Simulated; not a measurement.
A series of calculations on LiMg₁₂

Part 1: Relaxation

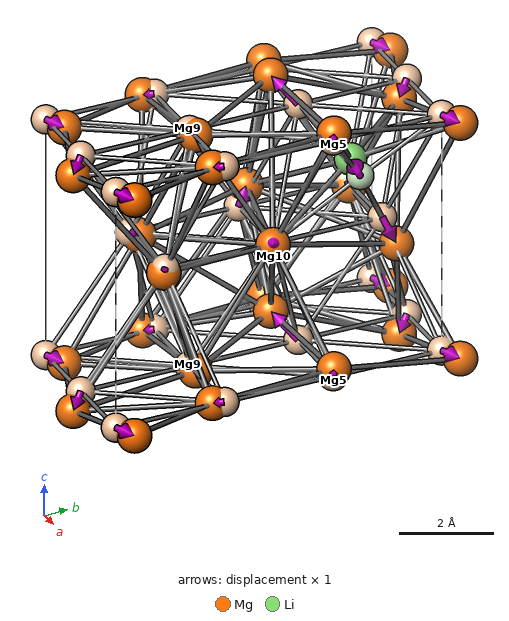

A relaxation of a defect cell of composition LiMg12. The starting structure is drawn faded, the final one solid; purple arrows show the displacements, at their true length.

Style: ball-and-stick. Shown: the cell of the calculation, slightly off an axis.

It is an interstitial Li in hcp Mg. The run was meant to prepare an end point of a later path (interstitial hop) calculation, from a guessed geometry; whether the relaxed structure still is that end point isn't judged here.

Theory: DFT PBE, scalar-relativistic, plane waves, PAW. Settings: plane-wave cutoff 420 eV; k-point mesh 4 × 3 × 4; occupations fermi dirac; smearing width 0.05 eV; no spin polarisation; atoms relaxed in a fixed cell; force threshold 0.03 eV/Å; at most 60 steps.

### What did the optimiser do to the structure, and how much energy did it gain?

The largest move is that of a Mg atom, 0.86 Å roughly along [−3 −2 3]. Largest moves by element: Mg 0.86 Å, Li 0.75 Å. The cell doesn't change. Among the contacts that change: Mg–Mg 3.210 → 4.340 Å, Mg–Mg 4.531 → 3.541 Å, Li–Mg 3.875 → 2.902 Å, Li–Mg 3.969 → 3.149 Å. Bond angles that change, for instance: Mg–Li–Mg 179.1° → 131.1°, Mg–Li–Mg 90.0° → 133.6°, Mg–Li–Mg 175.8° → 140.5°. After 8 accepted moves (9 points after the start) the energy has fallen by 1.187 eV per cell of the calculation. The largest force component goes from 1.5 to 0.013 eV/Å. 1 step only repeated the SCF at the same geometry.

Limits of the set-up: the periodic images lie only 5.2 Å apart, so the values are limited by the cell's size.

Part 2: Relaxation

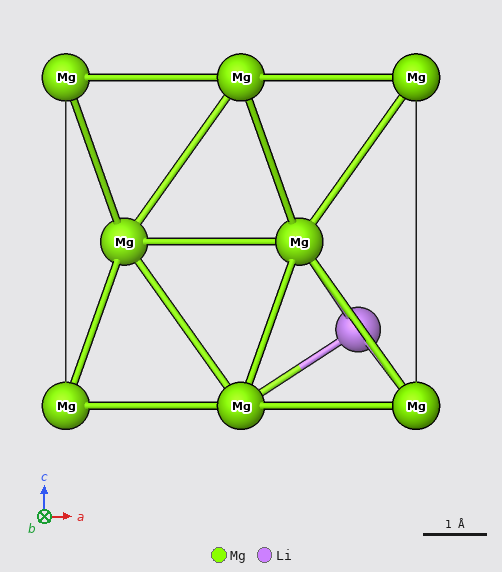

This is the input geometry for a relaxation of a defect cell of composition LiMg12. Style: ball-and-stick. Shown: the cell of the calculation, along the b axis.

It is an interstitial Li in hcp Mg. The run was meant to prepare an end point of a later path (interstitial hop) calculation, from a guessed geometry; whether the relaxed structure still is that end point isn't judged here.

Computed with DFT PBE, scalar-relativistic, plane waves, PAW.

Input
```yaml
crystal:
  lattice:
    - [6.42, 0.0, 0.0]
    - [-4.815, 8.339825, 0.0]
    - [0.0, 0.0, 5.21304]
  atoms:
    - { symbol: Mg, position: [0.0, 0.0, 0.0] }
    - { symbol: Mg, position: [0.16666666, 0.22222221, 0.5] }
    - { symbol: Mg, position: [-1.0e-08, 0.33333332, 0.0] }
    - { symbol: Mg, position: [0.16666665, 0.55555553, 0.5] }
    - { symbol: Mg, position: [-2.0e-08, 0.66666664, 0.0] }
    - { symbol: Mg, position: [0.16666664, 0.88888885, 0.5] }
    - { symbol: Mg, position: [0.5, 0.0, 0.0] }
    - { symbol: Mg, position: [0.66666666, 0.22222221, 0.5] }
    - { symbol: Mg, position: [0.49999999, 0.33333332, 0.0] }
    - { symbol: Mg, position: [0.66666665, 0.55555553, 0.5] }
    - { symbol: Mg, position: [0.49999998, 0.66666664, 0.0] }
    - { symbol: Mg, position: [0.66666664, 0.88888885, 0.5] }
    - { symbol: Li, position: [0.83453657, 0.77833607, 1.23224509] }
basis:
  ecutwfc: 420.0
kpoints:
  mp_grid: { grid: [4, 3, 4] }
hamiltonian:
  xc: pbe
scf:
  occupations: { method: fermi_dirac, width: 0.05 }
  lower_state_search: "off"
relax:
  f_tol: 0.03
  max_steps: 60
  adjacent_minimum: "off"
```

Launched with:
```bash
dft run input.yaml --threads 4 --pin off --max-ram 10240MiB --backend cpu --events-out ev --progress --plain --runs-dir out
```

Q: Where does the relaxation end?

A: The energy falls by 1.192 eV per cell of the calculation in 8 accepted moves (9 points after the start). Largest force component: 1.4 eV/Å at the start, 0.022 eV/Å at the end. 1 step only repeated the SCF at the same geometry. The atom that moves furthest is Mg11 (0.86 Å roughly along [−3 −2 −3]). By element the largest moves are Mg 0.86 Å, Li 0.76 Å. The lattice vectors keep their values. Some distances before and after: Mg1–Mg11 3.210 → 4.338 Å, Mg7–Li13 3.901 → 2.903 Å, Mg2–Mg11 4.531 → 3.551 Å, Mg4–Li13 3.967 → 3.155 Å. Bond angles that change, for instance: Mg1–Li13–Mg10 176.3° → 131.2°, Mg11–Li13–Mg12 89.5° → 133.6°, Mg5–Li13–Mg12 176.2° → 140.4°.

Final geometry:

```xyz
13
Lattice="6.4200 0.0000 0.0000 -4.8150 8.3398 0.0000 0.0000 0.0000 5.2130" Properties=species:S:1:pos:R:3 pbc="T T T"
Mg    0.3969    0.3131    0.0935
Mg    0.0186    2.0432    2.6763
Mg    4.7508    2.5271    0.0192
Mg   -1.5318    4.7731    2.1265
Mg   -3.2114    5.5769    5.0552
Mg   -3.1963    7.4461    2.7090
Mg   -1.4385    8.1312    0.3788
Mg    3.1677    1.8349    2.7073
Mg    1.7268    2.8840    0.0839
Mg    1.8287    4.5612    2.5850
Mg   -0.2509    5.0122    4.6050
Mg    0.0814    7.7010    3.1906
Li    0.8731    6.5061    1.0457
```

After the run, drawn alike:

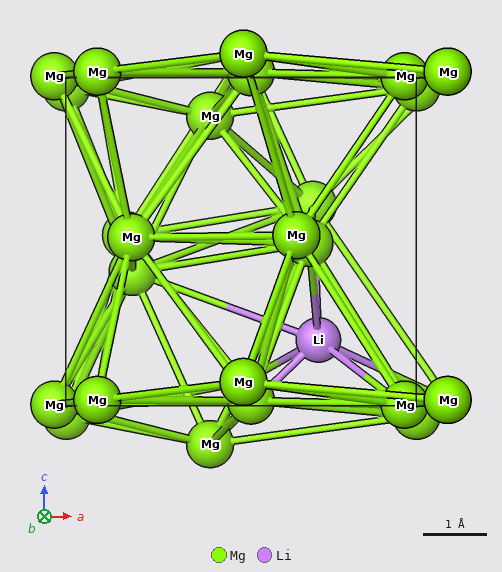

Limits of the set-up: the periodic images lie only 5.2 Å apart, so the values are limited by the cell's size.

Part 3: Path

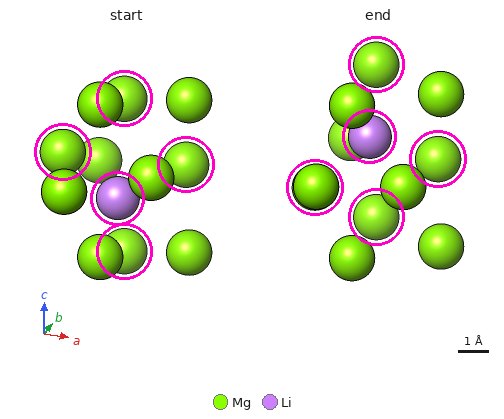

The two relaxed end points of a path for Mg with an interstitial Li (13 atoms in the cell). A spheres-only model of the atoms within 4.0 Å of the middle of the path, seen slightly off an axis. The atoms that move most are ringed.

Theory: DFT PBE, scalar-relativistic, plane waves, PAW.

The input:
```yaml
crystal:
  lattice:
    - [6.42, 0.0, 0.0]
    - [-4.815, 8.339825, 0.0]
    - [0.0, 0.0, 5.21304]
  atoms:
    - { symbol: Mg, position: [0.08987351, 0.03786613, -0.01904211] }
    - { symbol: Mg, position: [0.18707573, 0.24612958, 0.48548784] }
    - { symbol: Mg, position: [-0.03266344, 0.30350544, -0.00498882] }
    - { symbol: Mg, position: [0.19146542, 0.57349857, 0.59248838] }
    - { symbol: Mg, position: [0.00153061, 0.66876366, 0.03033439] }
    - { symbol: Mg, position: [0.17201501, 0.89332085, 0.47961958] }
    - { symbol: Mg, position: [0.50738145, -0.02498179, -0.07300903] }
    - { symbol: Mg, position: [0.65834052, 0.22050413, 0.47963153] }
    - { symbol: Mg, position: [0.52813519, 0.34635438, -0.01709488] }
    - { symbol: Mg, position: [0.69584364, 0.54746431, 0.50343738] }
    - { symbol: Mg, position: [0.41144171, 0.60140099, 0.11715959] }
    - { symbol: Mg, position: [0.70556714, 0.92398016, 0.3883448] }
    - { symbol: Li, position: [0.7211049, 0.78023118, 0.79908664] }
basis:
  ecutwfc: 420.0
kpoints:
  mp_grid: { grid: [4, 3, 4] }
hamiltonian:
  xc: pbe
scf:
  occupations: { method: fermi_dirac, width: 0.05 }
  lower_state_search: "off"
neb:
  images: 7
  f_tol: 0.03
  initial_path: idpp
  max_iterations: 69
  spring: { min: 2.0, max: 10.0 }
  final_atoms:
    - { symbol: Mg, position: [0.0899795, 0.03754671, 0.01793764] }
    - { symbol: Mg, position: [0.18664677, 0.24499046, 0.51338668] }
    - { symbol: Mg, position: [-0.03274071, 0.3030164, 0.00367557] }
    - { symbol: Mg, position: [0.19064496, 0.57233104, 0.40792564] }
    - { symbol: Mg, position: [0.00131038, 0.66870592, -0.03026965] }
    - { symbol: Mg, position: [0.17175212, 0.89283086, 0.51965352] }
    - { symbol: Mg, position: [0.50717311, -0.02501589, 0.07265627] }
    - { symbol: Mg, position: [0.65842804, 0.22001693, 0.51932414] }
    - { symbol: Mg, position: [0.52833034, 0.34580908, 0.01609121] }
    - { symbol: Mg, position: [0.6950387, 0.54691737, 0.49586377] }
    - { symbol: Mg, position: [0.41165793, 0.60099478, -0.11663676] }
    - { symbol: Mg, position: [0.70523109, 0.92340405, 0.6120405] }
    - { symbol: Li, position: [0.72108418, 0.78012146, 1.20059656] }
  order_check: true
```

Command:
```bash
dft run input.yaml --threads 4 --pin off --max-ram 10240MiB --backend cpu --events-out ev --progress --plain --runs-dir out
```

**Predict the minimum-energy path and its barrier.**

The barrier is about 0.224 eV in both directions, with image 4 at the top; the ends have the same energy. The Li atom travels furthest, 2.09 Å from end to end, along +c, on a path that bends up to 0.41 Å away from the straight line. It doesn't move alone: Mg (1.22 Å), Mg (1.17 Å) move with it. The band is converged.

Energies of the converged images:

```
image  path (Å)  E (eV)
    0      0.00   0.000
    1      1.12   0.017
    2      1.58   0.124
    3      1.90   0.198
    4      2.19   0.224
    5      2.48   0.198
    6      2.81   0.124
    7      3.26   0.018
    8      4.38   0.000
```

The geometry at the top of the path:

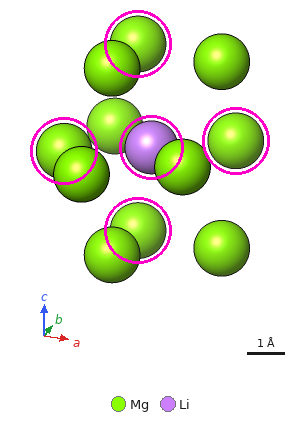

Limits of the set-up: the periodic images lie only 5.2 Å apart, so the values are limited by the cell's size.

Cost: 7.7 min on 4 threads of INTEL(R) XEON(R) PLATINUM 8581C CPU @ 2.10GHz (Emerald Rapids) (shared host), peak memory 3.5 GiB.
